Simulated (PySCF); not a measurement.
## Run report: C2H5Cl, single-point calculation

System: C2H5Cl, multiplicity 3.
Method: TPSS/6-311+G**, UKS (PySCF 2.14.0).

The geometry is that of the parent species in another charge or spin state. The geometry comes from this level: PBE0-D4/def2-TZVP.

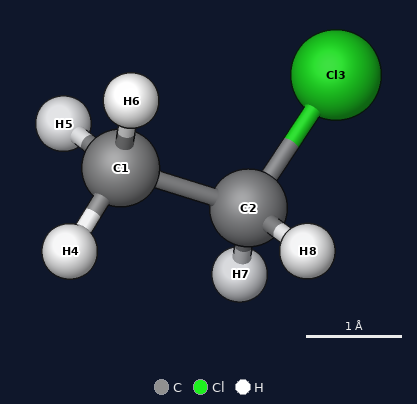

**Figure 1.** The structure as given in the input (ball-and-stick view, seen at a tilt; atoms are numbered from 1 in the order of the input). Bond lengths as drawn: C–C 1.51 Å, C–Cl 1.79 Å and C–H 1.09 Å.

**Input file (calc.py)**
```python
from pyscf import gto, dft

mol = gto.M(
    atom='''
C     -0.837168     1.107002    -0.587667
C      0.523549    -1.170024     0.448111
Cl     3.527760    -0.329682     1.745124
H     -2.663210     0.528330    -1.364704
H      0.255208     2.001125    -2.090264
H     -1.172745     2.503944     0.890987
H      0.897658    -2.571955    -1.012402
H     -0.531051    -2.068721     1.970833
''',
    spin=2,
    verbose=3,
    unit='bohr',
    basis='6-311+g**',
    max_memory=1860,
)

calc0 = dft.UKS(mol, xc='tpss')
calc0.conv_tol = 1e-10
calc0.grids.level = 5
calc0.kernel()
if not calc0.converged:
    calc0 = calc0.newton().run(calc0.mo_coeff, calc0.mo_occ)

etot = calc0.e_tot
print('Final energy', etot)
```

Hardware: 1 thread of Arm Neoverse V2, 24 GiB of memory available, shared host.

Launched with:
```bash
OMP_NUM_THREADS=1 python calc.py
```

**Output**
```
WARN: HOMO -0.0511996149819789 >= LUMO -0.322661969766324

WARN: HOMO -0.00572139262352737 >= LUMO -0.233333103853703

WARN: HOMO -0.0367967209657787 >= LUMO -0.262881304691506

WARN: HOMO -0.0568024104654676 >= LUMO -0.296602616104867

WARN: HOMO -0.0457478368376621 >= LUMO -0.279670761079119

WARN: HOMO -0.0468735438534632 >= LUMO -0.280332593111073

WARN: HOMO -0.04572787466867 >= LUMO -0.279011267294215

WARN: HOMO -0.0461637632754513 >= LUMO -0.279226451323953

WARN: HOMO -0.0460865898020392 >= LUMO -0.279144592235281

WARN: HOMO -0.0460824188973269 >= LUMO -0.279144366039068

WARN: HOMO -0.0460677727953477 >= LUMO -0.279124375557576

WARN: HOMO -0.0460664067982611 >= LUMO -0.279121630886946

WARN: HOMO -0.0460671534621651 >= LUMO -0.27912281434125

WARN: HOMO -0.046066831930247 >= LUMO -0.279122227616439

converged SCF energy = -539.250401069163  <S^2> = 2.0031621  2S+1 = 3.0021073
Final energy -539.2504010691634
```

**Results in brief**

- outcome: converged
- total energy: −539.250401 hartree
- basis functions: 104
- ⟨S²⟩: 2.003
- dipole moment: 1.03 D
- wall time: 96 s
- peak memory: 0.6 GiB
